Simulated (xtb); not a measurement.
# C11H11W: geometry relaxation (part 3 of 4)

C11H11W (WCp(C6H6)), multiplicity 2; GFN2-xTB (xtb 6.7.1).  The settings are looser than a standard set-up, so the numbers are not reference values.

Geometry of the input (Å):
```
W  0.0044  0.0502  0.1812
C  1.1726  0.0754  2.0890
C  0.4188  -1.1576  2.1545
C  -0.8849  -0.8788  2.0990
C  -1.0181  0.6236  2.0616
C  0.3150  1.1119  2.0921
H  2.2597  0.0627  2.3084
H  0.9130  -2.1027  2.2510
H  -1.6878  -1.5206  2.2759
H  -1.9237  1.1653  2.2262
H  0.5441  2.2198  2.1628
C  0.3420  1.3173  -1.7346
C  1.4269  0.2891  -1.8144
C  0.9922  -1.1077  -1.8091
C  -0.4129  -1.3596  -1.6933
C  -1.4154  -0.2520  -1.8812
C  -0.9308  1.1313  -1.8214
H  0.8830  2.3393  -1.8291
H  2.4721  0.4747  -1.7662
H  1.5654  -1.8658  -1.9229
H  -0.8850  -2.3872  -1.8199
H  -2.4309  -0.4460  -1.8904
H  -1.6635  1.8780  -1.8367
```

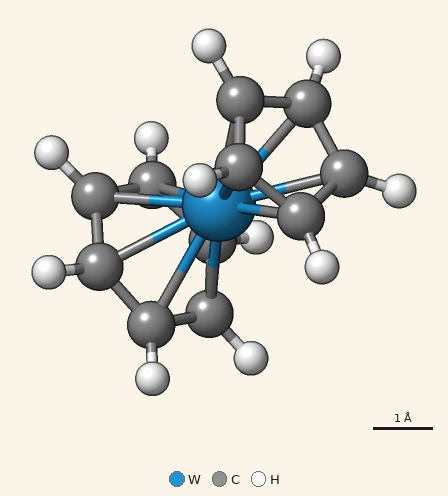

**Figure 1.** The geometry at step 1 of the log (ball-and-stick view, seen at a tilt).

Output, continued:
```
          ...................................................
          :                      SETUP                      :
          :.................................................:
          :  # basis functions                  65          :
          :  # atomic orbitals                  64          :
          :  # shells                           36          :
          :  # electrons                        61          :
          :  max. iterations                   250          :
          :  Hamiltonian                  GFN2-xTB          :
          :  restarted?                      false          :
          :  GBSA solvation                  false          :
          :  PC potential                    false          :
          :  electronic temp.          300.0000000     K    :
          :  accuracy                    1.0000000          :
          :  -> integral cutoff          0.2500000E+02      :
          :  -> integral neglect         0.1000000E-07      :
          :  -> SCF convergence          0.1000000E-05 Eh   :
          :  -> wf. convergence          0.1000000E-03 e    :
          :  Broyden damping             0.4000000          :
          :  net charge                          0          :
          :  unpaired electrons                  1          :
          ...................................................

 iter      E             dE          RMSdq      gap      omega  full diag
   1    -32.1405682 -0.321406E+02  0.645E-05    2.48       0.0  T
   2    -32.1405682  0.202874E-08  0.714E-04    2.48      29.2  T
   3    -32.1405682 -0.375564E-09  0.627E-04    2.48      33.3  T

   *** convergence criteria satisfied after 3 iterations ***

         #    Occupation            Energy/Eh            Energy/eV
      -------------------------------------------------------------
         1        2.0000           -0.7110968             -19.3499
       ...           ...                  ...                  ...
        25        2.0000           -0.4156928             -11.3116
        26        2.0000           -0.4118689             -11.2075
        27        2.0000           -0.3784152             -10.2972
        28        2.0000           -0.3779663             -10.2850
        29        1.9911           -0.3088417              -8.4040
        30        1.7199           -0.3052630              -8.3066
        31        1.2890           -0.3035108              -8.2589 (HOMO)
        32                         -0.2124944              -5.7823 (LUMO)
        33                         -0.2101397              -5.7182
        34                         -0.1960473              -5.3347
        35                         -0.1854682              -5.0468
        36                         -0.1406525              -3.8274
       ...                                ...                  ...
        64                          4.1803789             113.7539
      -------------------------------------------------------------
                  HL-Gap            0.0910164 Eh            2.4767 eV
             Fermi-level           -0.2811844 Eh           -7.6514 eV

 SCC (total)                   0 d,  0 h,  0 min,  0.030 sec
 SCC setup                      ...        0 min,  0.000 sec (  0.680%)
 Dispersion                     ...        0 min,  0.000 sec (  0.729%)
 classical contributions        ...        0 min,  0.000 sec (  0.211%)
 integral evaluation            ...        0 min,  0.007 sec ( 21.585%)
 iterations                     ...        0 min,  0.007 sec ( 22.600%)
 molecular gradient             ...        0 min,  0.016 sec ( 52.543%)
 printout                       ...        0 min,  0.000 sec (  1.531%)

         :::::::::::::::::::::::::::::::::::::::::::::::::::::
         ::                     SUMMARY                     ::
         :::::::::::::::::::::::::::::::::::::::::::::::::::::
         :: total energy             -31.618048219023 Eh    ::
         :: gradient norm              0.002740334073 Eh/a0 ::
         :: HOMO-LUMO gap              2.476682040713 eV    ::
         ::.................................................::
         :: SCC energy               -32.140314950717 Eh    ::
         :: -> isotropic ES           -0.011784720583 Eh    ::
         :: -> anisotropic ES          0.002272206515 Eh    ::
         :: -> anisotropic XC          0.016540107429 Eh    ::
         :: -> dispersion             -0.022039781809 Eh    ::
         :: repulsion energy           0.522266731694 Eh    ::
         :: add. restraining           0.000000000000 Eh    ::
         :: total charge               0.000000000000 e     ::
         :::::::::::::::::::::::::::::::::::::::::::::::::::::

           -------------------------------------------------
          |                Property Printout                |
           -------------------------------------------------

    * Orbital Energies and Occupations

         #    Occupation            Energy/Eh            Energy/eV
      -------------------------------------------------------------
         1        2.0000           -0.7110968             -19.3499
       ...           ...                  ...                  ...
        19        2.0000           -0.4575683             -12.4511
        20        2.0000           -0.4574174             -12.4470
        21        2.0000           -0.4501933             -12.2504
        22        2.0000           -0.4497972             -12.2396
        23        2.0000           -0.4356193             -11.8538
        24        2.0000           -0.4347778             -11.8309
        25        2.0000           -0.4156928             -11.3116
        26        2.0000           -0.4118689             -11.2075
        27        2.0000           -0.3784152             -10.2972
        28        2.0000           -0.3779663             -10.2850
        29        1.9911           -0.3088417              -8.4040
        30        1.7199           -0.3052630              -8.3066
        31        1.2890           -0.3035108              -8.2589 (HOMO)
        32                         -0.2124944              -5.7823 (LUMO)
        33                         -0.2101397              -5.7182
        34                         -0.1960473              -5.3347
        35                         -0.1854682              -5.0468
        36                         -0.1406525              -3.8274
        37                         -0.1372577              -3.7350
        38                         -0.1162653              -3.1637
        39                          0.1025875               2.7915
        40                          0.1070799               2.9138
        41                          0.1165191               3.1706
        42                          0.1169270               3.1817
       ...                                ...                  ...
        64                          4.1803789             113.7539
      -------------------------------------------------------------
                  HL-Gap            0.0910164 Eh            2.4767 eV
             Fermi-level           -0.2811844 Eh           -7.6514 eV

     #   Z          covCN         q      C6AA      α(0)
     1  74 W        9.278    -0.357   473.828    39.563
     2   6 C        3.848    -0.019    20.873     6.498
     3   6 C        3.833    -0.017    20.858     6.498
     4   6 C        3.828    -0.018    20.872     6.501
     5   6 C        3.845    -0.018    20.866     6.498
     6   6 C        3.851    -0.020    20.890     6.501
     7   1 H        0.926     0.049     2.329     2.386
     8   1 H        0.926     0.049     2.329     2.387
     9   1 H        0.926     0.049     2.333     2.388
    10   1 H        0.926     0.049     2.333     2.389
    11   1 H        0.926     0.049     2.333     2.388
    12   6 C        3.774    -0.012    20.820     6.502
    13   6 C        3.747    -0.006    20.749     6.497
    14   6 C        3.722    -0.002    20.724     6.501
    15   6 C        3.769    -0.012    20.827     6.504
    16   6 C        3.741    -0.006    20.760     6.501
    17   6 C        3.721    -0.002    20.729     6.503
    18   1 H        0.925     0.040     2.449     2.447
    19   1 H        0.925     0.041     2.434     2.440
    20   1 H        0.925     0.041     2.434     2.440
    21   1 H        0.925     0.039     2.459     2.452
    22   1 H        0.925     0.040     2.442     2.444
    23   1 H        0.925     0.041     2.430     2.437

 Mol. C6AA /au·bohr⁶  :       7859.273770
 Mol. C8AA /au·bohr⁸  :     363266.145115
 Mol. α(0) /au        :        137.663547

Wiberg/Mayer (AO) data.
largest (>0.10) Wiberg bond orders for each atom

 ---------------------------------------------------------------------------
     #   Z sym  total        # sym  WBO       # sym  WBO       # sym  WBO
 ---------------------------------------------------------------------------
     1  74 W    4.701 --    12 C    0.474    15 C    0.468     5 C    0.417
                             2 C    0.415     6 C    0.411     3 C    0.399
                            13 C    0.397    16 C    0.391     4 C    0.387
                            17 C    0.341    14 C    0.340
     2   6 C    3.980 --     6 C    1.244     3 C    1.240     7 H    0.942
                             1 W    0.415
     3   6 C    3.977 --     4 C    1.259     2 C    1.240     8 H    0.943
                             1 W    0.399
     4   6 C    3.976 --     3 C    1.259     5 C    1.247     9 H    0.944
                             1 W    0.387
     5   6 C    3.980 --     4 C    1.247     6 C    1.238    10 H    0.942
                             1 W    0.417
     6   6 C    3.982 --     2 C    1.244     5 C    1.238    11 H    0.942
                             1 W    0.411
     7   1 H    0.997 --     2 C    0.942
     8   1 H    0.997 --     3 C    0.943
     9   1 H    0.997 --     4 C    0.944
    10   1 H    0.997 --     5 C    0.942
    11   1 H    0.997 --     6 C    0.942
    12   6 C    3.985 --    17 C    1.242    13 C    1.201    18 H    0.950
                             1 W    0.474
    13   6 C    3.973 --    14 C    1.302    12 C    1.201    19 H    0.951
                             1 W    0.397
    14   6 C    3.961 --    13 C    1.302    15 C    1.244    20 H    0.951
                             1 W    0.340
    15   6 C    3.985 --    14 C    1.244    16 C    1.205    21 H    0.951
                             1 W    0.468
    16   6 C    3.973 --    17 C    1.304    15 C    1.205    22 H    0.951
                             1 W    0.391
    17   6 C    3.962 --    16 C    1.304    12 C    1.242    23 H    0.951
                             1 W    0.341
    18   1 H    0.998 --    12 C    0.950
    19   1 H    0.998 --    13 C    0.951
    20   1 H    0.998 --    14 C    0.951
    21   1 H    0.998 --    15 C    0.951
    22   1 H    0.998 --    16 C    0.951
    23   1 H    0.998 --    17 C    0.951
 ---------------------------------------------------------------------------

Topologies differ in total number of bonds
Writing topology from bond orders to xtbtopo.mol

molecular dipole:
                 x           y           z       tot (Debye)
 q only:       -0.001       0.001      -0.115
   full:       -0.013      -0.015      -0.477       1.212
molecular quadrupole (traceless):
                xx          xy          yy          xz          yz          zz
 q only:       -0.284      -0.134      -0.438      -0.024      -0.083       0.722
  q+dip:        2.682      -0.150       2.512      -0.027      -0.014      -5.194
   full:        1.562      -0.196       1.340      -0.028      -0.036      -2.902

           -------------------------------------------------
          |                Geometry Summary                 |
           -------------------------------------------------

      molecular mass/u    :      327.0472207
   center of mass at/Å    :        0.0058940      -0.0163028       0.0521300
  moments of inertia/u·Å² :        0.2955361E+03   0.6838570E+03   0.6846275E+03
rotational constants/cm⁻¹ :        0.5704086E-01   0.2465082E-01   0.2462307E-01

 * 24 selected distances

     #   Z          #   Z                                           value/Å
     2   6 C        3   6 C                                       1.4205598
     3   6 C        4   6 C                                       1.4168003
     4   6 C        5   6 C                                       1.4197117
     2   6 C        6   6 C                                       1.4198796
     5   6 C        6   6 C                                       1.4215627
     2   6 C        7   1 H                                       1.0807328
     3   6 C        8   1 H                                       1.0809891
     4   6 C        9   1 H                                       1.0806456 (min)
     5   6 C       10   1 H                                       1.0811799
     6   6 C       11   1 H                                       1.0810476
     1  74 W       12   6 C                                       2.2999044
    12   6 C       13   6 C                                       1.4247240
    13   6 C       14   6 C                                       1.4044339
     1  74 W       15   6 C                                       2.3081018 (max)
    14   6 C       15   6 C                                       1.4155606
    15   6 C       16   6 C                                       1.4239210
    12   6 C       17   6 C                                       1.4165287
    16   6 C       17   6 C                                       1.4048770
    12   6 C       18   1 H                                       1.0829432
    13   6 C       19   1 H                                       1.0834524
    14   6 C       20   1 H                                       1.0843982
    15   6 C       21   1 H                                       1.0836320
    16   6 C       22   1 H                                       1.0838237
    17   6 C       23   1 H                                       1.0839208

 * 3 distinct bonds (by element types)

   Z      Z             #   av. dist./Å        max./Å        min./Å
   1 H    6 C          11     1.0824332     1.0843982     1.0806456
   6 C    6 C          11     1.4171418     1.4247240     1.4044339
   6 C   74 W           2     2.3040031     2.3081018     2.2999044

optimized geometry written to: xtbopt.xyz

           -------------------------------------------------
          | TOTAL ENERGY              -31.618048219023 Eh   |
          | GRADIENT NORM               0.002740334073 Eh/α |
          | HOMO-LUMO GAP               2.476682040713 eV   |
           -------------------------------------------------

------------------------------------------------------------------------
------------------------------------------------------------------------
 total:
 *  cpu-time:     0 d,  0 h,  0 min,  0.412 sec
 * ratio c/w:     0.997 speedup
 SCF:
 *  cpu-time:     0 d,  0 h,  0 min,  0.048 sec
 * ratio c/w:     0.990 speedup
 ANC optimizer:
 *  cpu-time:     0 d,  0 h,  0 min,  0.344 sec
 * ratio c/w:     0.999 speedup
```

File xtbopt.xyz:
```
23
 energy: -31.618048219023 gnorm: 0.002740334073 xtb: 6.7.1
W            0.00876183014816       -0.01756308730218        0.09749442889976
C            1.20502407581077        0.06502252472317        2.09889013485928
C            0.46007831557242       -1.14445863840101        2.11306418870875
C           -0.91712109950394       -0.81183636527601        2.11568047322860
C           -1.02819902055925        0.60341442486351        2.09813148083062
C            0.28538880891622        1.14681507260452        2.09157246860265
H            2.27709606922897        0.14729785655037        2.20786493974155
H            0.87263406896873       -2.13752387166270        2.22332052879500
H           -1.73639342960544       -1.50819495709786        2.22371826519742
H           -1.94445287464282        1.16667487140320        2.20843199089360
H            0.53694928824147        2.19205061817552        2.20499065495131
C            0.46758471485549        1.33083969654752       -1.70828810344115
C            1.39489810092158        0.25079605052351       -1.76688688371217
C            0.92704574686047       -1.07251420807018       -1.81586075518364
C           -0.46100602098522       -1.33850139721252       -1.73601946014244
C           -1.38780466143433       -0.25814151543107       -1.77366817961018
C           -0.92145074785846        1.06690546378754       -1.79473166910871
H            0.82731641722083        2.35114139540305       -1.75669465654326
H            2.45687251395850        0.45536995912102       -1.83191619201622
H            1.62789208531595       -1.89548738987565       -1.90216747616294
H           -0.82009790784650       -2.35843368759030       -1.80707721726705
H           -2.45008973318981       -0.46177580357626       -1.84264009910717
H           -1.62460654039380        1.88883298779282       -1.86466886241362
```

Standard error:
```
normal termination of xtb
```

Trajectory as extended XYZ (Å, eV, eV/Å), 7 frames, from step=0 to step=6:
```
23
Properties=species:S:1:pos:R:3 step=0 energy=-858.23430
W     0.0044    0.0502    0.1812
C     1.1726    0.0754    2.0890
C     0.4188   -1.1576    2.1545
C    -0.8849   -0.8788    2.0990
C    -1.0181    0.6236    2.0616
C     0.3150    1.1119    2.0921
H     2.2597    0.0627    2.3084
H     0.9130   -2.1027    2.2510
H    -1.6878   -1.5206    2.2759
H    -1.9237    1.1653    2.2262
H     0.5441    2.2198    2.1628
C     0.3420    1.3173   -1.7346
C     1.4269    0.2891   -1.8144
C     0.9922   -1.1077   -1.8091
C    -0.4129   -1.3596   -1.6933
C    -1.4154   -0.2520   -1.8812
C    -0.9308    1.1313   -1.8214
H     0.8830    2.3393   -1.8291
H     2.4721    0.4747   -1.7662
H     1.5654   -1.8658   -1.9229
H    -0.8850   -2.3872   -1.8199
H    -2.4309   -0.4460   -1.8904
H    -1.6635    1.8780   -1.8367
23
Properties=species:S:1:pos:R:3 step=1 energy=-859.98920
W    -0.0050   -0.0245    0.1154
C     1.1974    0.0701    2.0963
C     0.4423   -1.1521    2.1557
C    -0.8979   -0.8472    2.1221
C    -1.0199    0.6161    2.0585
C     0.3057    1.1337    2.0907
H     2.2690    0.0756    2.2948
H     0.9161   -2.1155    2.2492
H    -1.7163   -1.5174    2.2718
H    -1.9315    1.1619    2.2241
H     0.5388    2.2081    2.1712
C     0.4080    1.3348   -1.7354
C     1.4055    0.2715   -1.7813
C     0.9562   -1.0772   -1.8100
C    -0.4374   -1.3334   -1.7202
C    -1.3974   -0.2479   -1.8317
C    -0.9325    1.1108   -1.8178
H     0.8681    2.3481   -1.8174
H     2.4621    0.4740   -1.7821
H     1.5985   -1.8988   -1.9184
H    -0.8563   -2.3565   -1.8098
H    -2.4413   -0.4558   -1.8911
H    -1.6758    1.8825   -1.8520
23
Properties=species:S:1:pos:R:3 step=2 energy=-860.32199
W     0.0055    0.0188    0.0917
C     1.2095    0.0636    2.1082
C     0.4564   -1.1505    2.1299
C    -0.9094   -0.8228    2.1172
C    -1.0197    0.6004    2.0806
C     0.2963    1.1423    2.1046
H     2.2767    0.0991    2.2674
H     0.9035   -2.1303    2.2401
H    -1.7341   -1.5113    2.2495
H    -1.9361    1.1542    2.2240
H     0.5363    2.1903    2.1760
C     0.4539    1.3344   -1.7361
C     1.3839    0.2522   -1.7662
C     0.9302   -1.0673   -1.8039
C    -0.4595   -1.3286   -1.7227
C    -1.3815   -0.2511   -1.7827
C    -0.9235    1.0796   -1.8098
H     0.8437    2.3424   -1.7974
H     2.4465    0.4736   -1.8118
H     1.6132   -1.9035   -1.8996
H    -0.8343   -2.3418   -1.8154
H    -2.4420   -0.4599   -1.8894
H    -1.6590    1.8771   -1.8715
```
